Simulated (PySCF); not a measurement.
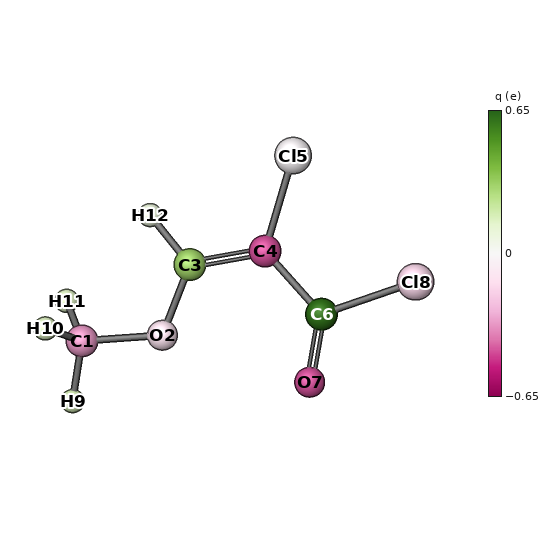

Atoms are coloured by their ESP-fitted charges. The geometry was computed by an optimisation with GFN2-xTB. No frequency run is at hand to confirm it as a minimum. Method: PBE0/pcSseg-1, gas phase (PySCF 2.14.0).

**Which atom carries the highest charge (most positive or least negative)?**

C6 (0.61 e).

**And the lowest?**

C4, O7 (−0.44 e).

Give the ESP-fitted charges atom by atom.

| atom | value (e) |
| --- | --- |
| C1 | −0.32 |
| O2 | −0.10 |
| C3 | 0.31 |
| C4 | −0.44 |
| Cl5 | −0.02 |
| C6 | 0.61 |
| O7 | −0.44 |
| Cl8 | −0.15 |
| H9 | 0.17 |
| H10 | 0.15 |
| H11 | 0.14 |
| H12 | 0.08 |

Run time: the PBE0/pcSseg-1 NMR shielding run behind this (12 atoms in its input) needed 56 s (wall time) on one thread of Intel Xeon at 2.5 GHz, with a peak memory of 0.77 GiB. The host was shared, so the time is rough.
